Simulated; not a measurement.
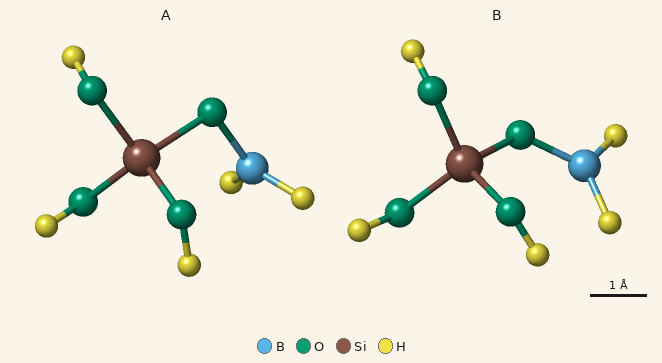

Two geometries of BSiH$_{5}$O$_{4}$ (coarse preliminary run), drawn at one scale. One is the start of a relaxation, the other its converged end. The picture is a ball-and-stick view, seen at a tilt.

The calculation used RKS PBE-D4/def2-SVP. Set-up: force threshold 0.03 eV/Å; at most 200 steps.

> Which geometry has the lower energy?

Structure B is the relaxed one. The start comes from a force field. After 14 accepted moves (16 points after the start) the energy has fallen by 26.2 kcal/mol. The largest force component goes from 3.8 to 0.027 eV/Å. The line search rejected the trial steps at points 13, 14 of the run, counted from 0. The forces were under the threshold at step 12 (counted from 0), but the run went on from there. The atom that moves furthest after the best rigid fit is an H atom (1.28 Å). By element the largest moves are H 1.28 Å, O 0.71 Å, Si 0.19 Å, B 0.07 Å. Some distances before and after: B–O 1.483 → 1.355 Å, B–H 1.149 → 1.219 Å, O–Si 1.724 → 1.655 Å, B–H 1.167 → 1.230 Å. Bond angles that change, for instance: B–O–Si 108.5° → 128.9°, Si–O–H 104.1° → 114.0°, Si–O–H 105.5° → 114.4°. Among other motions, groups turn about B–O by about 90°, O–Si by about 40°, O–Si by about 30°.

Cost: a run of the calculation behind this (11 atoms in its input) took 21 s of wall time on 4 threads of Arm Neoverse V1. The command was `dft run in.yaml --threads 4 --pin off --events-out ev --progress --plain --max-ram 10444MiB`. The host was shared with other jobs. The program was a development build.
